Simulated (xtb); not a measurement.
Property calculation, with input and output: AlGeBSiH$_{6}$O

- system: AlGeBSiH$_{6}$O
- method: GFN2-xTB (xtb 6.7.1 later snapshot)

The geometry was optimised with GFN2-xTB.

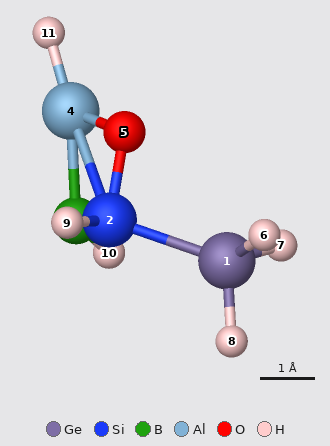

The structure as given in the input (ball-and-stick view, seen at a tilt; atoms are numbered from 1 in the order of the input). Sticks mark near contacts.

### Input file (input.xyz)
```
11
AlBGeH6OSi
Ge    -1.05880900     0.75192800    -1.51989400
Si     0.82372000     0.17130300    -0.25221000
B      0.86646800    -1.64727500     0.49603500
Al     0.83265000    -0.67739500     2.31066000
O      0.30970500     0.58928900     1.29678500
H     -1.40640900     2.20894500    -1.64356600
H     -2.36403900     0.13646900    -1.09264700
H     -0.95674800     0.32031000    -2.95953400
H      1.94017100     1.07897600    -0.56602500
H      0.10465100    -2.45686000     0.10689300
H      0.97424100    -0.53278700     3.84410200
```

### File .CHRG
```
0
```

### File .UHF
```
0
```

### File detailed.inp
```
$cube
   step=0.35
$write
   density=true
$end
```

Hardware: 1 thread of Arm Neoverse N1, 54 GiB of memory available, shared host.

Launch command:
```bash
xtb input.xyz --input detailed.inp --sp --parallel 1 > xtb.out
```

### Log
```
* xtb version 6.7.1
   ID    Z sym.   atoms
    1   32 Ge     1
    2   14 Si     2
    3    5 B      3
    4   13 Al     4
    5    8 O      5
    6    1 H      6-11

           -------------------------------------------------
          |                Calculation Setup                |
           -------------------------------------------------

          program call               : xtb input.xyz --input detailed.inp --sp --parallel 1
          coordinate file            : input.xyz
          omp threads                :                     1

           -------------------------------------------------
          |                 G F N 2 - x T B                 |
           -------------------------------------------------

      * Hamiltonian:
        H0-scaling (s, p, d)           1.850000    2.230000    2.230000
        zeta-weighting                 0.500000
      * Dispersion:
        s8                             2.700000
        a1                             0.520000
        a2                             5.000000
        s9                             5.000000
      * Repulsion:
        kExp                           1.500000    1.000000
        rExp                           1.000000
      * Coulomb:
        alpha                          2.000000
        third order                    shell-resolved
        anisotropic                    true
        a3                             3.000000
        a5                             4.000000
        cn-shift                       1.200000
        cn-exp                         4.000000
        max-rad                        5.000000

          ...................................................
          :                      SETUP                      :
          :.................................................:
          :  # basis functions                  44          :
          :  # atomic orbitals                  41          :
          :  # shells                           19          :
          :  # electrons                        26          :
          :  max. iterations                   250          :
          :  Hamiltonian                  GFN2-xTB          :
          :  restarted?                      false          :
          :  GBSA solvation                  false          :
          :  PC potential                    false          :
          :  electronic temp.          300.0000000     K    :
          :  accuracy                    1.0000000          :
          :  -> integral cutoff          0.2500000E+02      :
          :  -> integral neglect         0.1000000E-07      :
          :  -> SCF convergence          0.1000000E-05 Eh   :
          :  -> wf. convergence          0.1000000E-03 e    :
          :  Broyden damping             0.4000000          :
          :  net charge                          0          :
          :  unpaired electrons                  0          :
          ...................................................

 iter      E             dE          RMSdq      gap      omega  full diag
   1    -12.6419107 -0.126419E+02  0.196E+01    2.22       0.0  T
   2    -11.6711362  0.970775E+00  0.164E+01    0.61       1.0  T
   3    -12.4348999 -0.763764E+00  0.113E+01    2.18       1.0  T
   4    -13.1547436 -0.719844E+00  0.822E+00    1.78       1.0  T
   5    -13.1769897 -0.222461E-01  0.483E+00    1.70       1.0  T
   6    -13.1794578 -0.246803E-02  0.350E+00    1.86       1.0  T
   7    -13.1846081 -0.515033E-02  0.145E+00    1.83       1.0  T
   8    -13.1863446 -0.173656E-02  0.705E-01    1.81       1.0  T
   9    -13.1865101 -0.165432E-03  0.475E-01    1.80       1.0  T
  10    -13.1862704  0.239720E-03  0.269E-01    1.79       1.0  T
  11    -13.1864608 -0.190409E-03  0.176E-01    1.82       1.0  T
  12    -13.1865450 -0.842733E-04  0.343E-02    1.82       1.0  T
  13    -13.1865460 -0.963354E-06  0.188E-02    1.82       1.6  T
  14    -13.1865471 -0.112903E-05  0.834E-03    1.82       3.6  T
  15    -13.1865473 -0.146022E-06  0.246E-03    1.82      12.2  T
  16    -13.1865473  0.483158E-08  0.214E-03    1.82      14.1  T
  17    -13.1865473 -0.882981E-08  0.929E-04    1.82      32.5  T
  18    -13.1865473 -0.377631E-08  0.201E-04    1.82     149.9  T

   *** convergence criteria satisfied after 18 iterations ***

         #    Occupation            Energy/Eh            Energy/eV
      -------------------------------------------------------------
         1        2.0000           -0.7568834             -20.5958
       ...           ...                  ...                  ...
         7        2.0000           -0.4627812             -12.5929
         8        2.0000           -0.4408993             -11.9975
         9        2.0000           -0.4259772             -11.5914
        10        2.0000           -0.4254848             -11.5780
        11        2.0000           -0.3963449             -10.7851
        12        2.0000           -0.3776189             -10.2755
        13        2.0000           -0.3612485              -9.8301 (HOMO)
        14                         -0.2945108              -8.0140 (LUMO)
        15                         -0.2161346              -5.8813
        16                         -0.2101663              -5.7189
        17                         -0.1901126              -5.1732
        18                         -0.1672207              -4.5503
       ...                                ...                  ...
        41                          1.6230912              44.1666
      -------------------------------------------------------------
                  HL-Gap            0.0667377 Eh            1.8160 eV
             Fermi-level           -0.3278796 Eh           -8.9221 eV

 SCC (total)                   0 d,  0 h,  0 min,  0.015 sec
 SCC setup                      ...        0 min,  0.000 sec (  0.626%)
 Dispersion                     ...        0 min,  0.000 sec (  0.399%)
 classical contributions        ...        0 min,  0.000 sec (  0.074%)
 integral evaluation            ...        0 min,  0.002 sec ( 11.175%)
 iterations                     ...        0 min,  0.010 sec ( 64.426%)
 molecular gradient             ...        0 min,  0.003 sec ( 22.495%)
 printout                       ...        0 min,  0.000 sec (  0.701%)

         :::::::::::::::::::::::::::::::::::::::::::::::::::::
         ::                     SUMMARY                     ::
         :::::::::::::::::::::::::::::::::::::::::::::::::::::
         :: total energy             -13.101322459346 Eh    ::
         :: gradient norm              0.000141837076 Eh/a0 ::
         :: HOMO-LUMO gap              1.816024822523 eV    ::
         ::.................................................::
         :: SCC energy               -13.186539772074 Eh    ::
         :: -> isotropic ES            0.074568915397 Eh    ::
         :: -> anisotropic ES         -0.005257012640 Eh    ::
         :: -> anisotropic XC         -0.011109017322 Eh    ::
         :: -> dispersion             -0.007623959098 Eh    ::
         :: repulsion energy           0.085217312728 Eh    ::
         :: add. restraining           0.000000000000 Eh    ::
         :: total charge              -0.000000000000 e     ::
         :::::::::::::::::::::::::::::::::::::::::::::::::::::

           -------------------------------------------------
          |                Property Printout                |
           -------------------------------------------------

    * Orbital Energies and Occupations

         #    Occupation            Energy/Eh            Energy/eV
      -------------------------------------------------------------
         1        2.0000           -0.7568834             -20.5958
         2        2.0000           -0.6304403             -17.1552
         3        2.0000           -0.5858682             -15.9423
         4        2.0000           -0.5193021             -14.1309
         5        2.0000           -0.4814242             -13.1002
         6        2.0000           -0.4721837             -12.8488
         7        2.0000           -0.4627812             -12.5929
         8        2.0000           -0.4408993             -11.9975
         9        2.0000           -0.4259772             -11.5914
        10        2.0000           -0.4254848             -11.5780
        11        2.0000           -0.3963449             -10.7851
        12        2.0000           -0.3776189             -10.2755
        13        2.0000           -0.3612485              -9.8301 (HOMO)
        14                         -0.2945108              -8.0140 (LUMO)
        15                         -0.2161346              -5.8813
        16                         -0.2101663              -5.7189
        17                         -0.1901126              -5.1732
        18                         -0.1672207              -4.5503
        19                         -0.1567513              -4.2654
        20                         -0.1482185              -4.0332
        21                         -0.1108605              -3.0167
        22                         -0.0745711              -2.0292
        23                         -0.0628344              -1.7098
        24                         -0.0546707              -1.4877
       ...                                ...                  ...
        41                          1.6230912              44.1666
      -------------------------------------------------------------
                  HL-Gap            0.0667377 Eh            1.8160 eV
             Fermi-level           -0.3278796 Eh           -8.9221 eV

     #   Z          covCN         q      C6AA      α(0)
     1  32          3.745     0.029   171.298    23.494
     2  14          4.268     0.510    96.435    18.777
     3   5          2.771     0.093    19.935     7.467
     4  13          3.228     0.360    93.555    19.710
     5   8          1.502    -0.524    23.547     6.544
     6   1          0.937    -0.032     3.675     2.997
     7   1          0.937    -0.045     3.968     3.115
     8   1          0.936    -0.064     4.440     3.295
     9   1          0.916    -0.103     5.675     3.726
    10   1          0.936    -0.063     4.425     3.289
    11   1          0.881    -0.161     8.289     4.507

 Mol. C6AA /au·bohr⁶  :       3004.327947
 Mol. C8AA /au·bohr⁸  :     157709.842948
 Mol. α(0) /au        :         96.920672

Wiberg/Mayer (AO) data.
largest (>0.10) Wiberg bond orders for each atom

 ---------------------------------------------------------------------------
     #   Z sym  total        # sym  WBO       # sym  WBO       # sym  WBO
 ---------------------------------------------------------------------------
     1  32      3.500 --     8      0.887     7      0.883     6      0.877
                             2      0.690
     2  14      3.570 --     5      0.910     3      0.865     9      0.858
                             1      0.690
     3   5      3.113 --     4      1.004    10      0.932     2      0.865
                             5      0.122
     4  13      3.249 --     5      1.188     3      1.004    11      0.876
     5   8      2.301 --     4      1.188     2      0.910     3      0.122
     6   1      0.996 --     1      0.877
     7   1      0.998 --     1      0.883
     8   1      0.993 --     1      0.887
     9   1      0.989 --     2      0.858
    10   1      0.996 --     3      0.932
    11   1      0.968 --     4      0.876
 ---------------------------------------------------------------------------

Topologies differ in total number of bonds
Writing topology from bond orders to xtbtopo.mol

molecular dipole:
                 x           y           z       tot (Debye)
 q only:        0.862      -1.067      -0.472
   full:        0.711      -0.958       0.096       3.043
molecular quadrupole (traceless):
                xx          xy          yy          xz          yz          zz
 q only:        3.308      -1.957       2.363      -2.126      -2.695      -5.671
  q+dip:        1.587       0.688       4.103      -3.503      -0.493      -5.691
   full:        4.755       0.482       2.610      -3.824      -2.698      -7.365

 cube_pthr     :   0.050
 cube_step     :   0.350
 cube_boundoffset     :   3.000
 non-zero P (%):  24.747   nmat:     245
 Grid Boundaries (x y z) :
   6.6663918249309653        7.1743010743496987        10.264299975105684
  -7.4673862579215813       -7.6427925265349748       -8.5927087165024307
 Total # of points       95202
 writing density.cub
 N    (numint) : 17.116
cpu  time for cube

           -------------------------------------------------
          | TOTAL ENERGY              -13.101322459346 Eh   |
          | GRADIENT NORM               0.000141837076 Eh/α |
          | HOMO-LUMO GAP               1.816024822523 eV   |
           -------------------------------------------------

------------------------------------------------------------------------
------------------------------------------------------------------------
 total:
 *  cpu-time:     0 d,  0 h,  0 min,  2.055 sec
 * ratio c/w:     0.999 speedup
 SCF:
 *  cpu-time:     0 d,  0 h,  0 min,  0.015 sec
 * ratio c/w:     0.999 speedup
```

### Standard error
```
normal termination of xtb
```

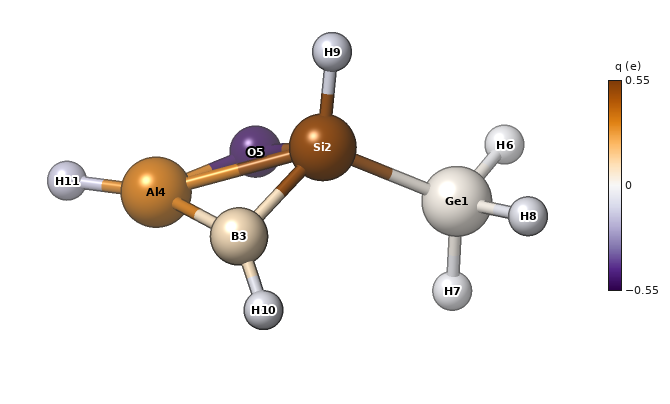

Mulliken charges, as the colour of each atom (ball-and-stick view, seen at a tilt; atoms are numbered from 1 in the order of the input). By element: Ge +0.03, Si +0.51, B +0.09, Al +0.36, O −0.52 and H −0.16 to −0.03 e.

### Summary

- outcome: converged
- electrons treated: 26
- total energy: −13.101322 hartree
- dispersion energy: −0.007624 hartree
- basis functions: 44
- HOMO: −9.83 eV
- LUMO: −8.01 eV
- dipole moment: 3.04 D
- wall time: 2.1 s
- peak memory: 0.072 GiB
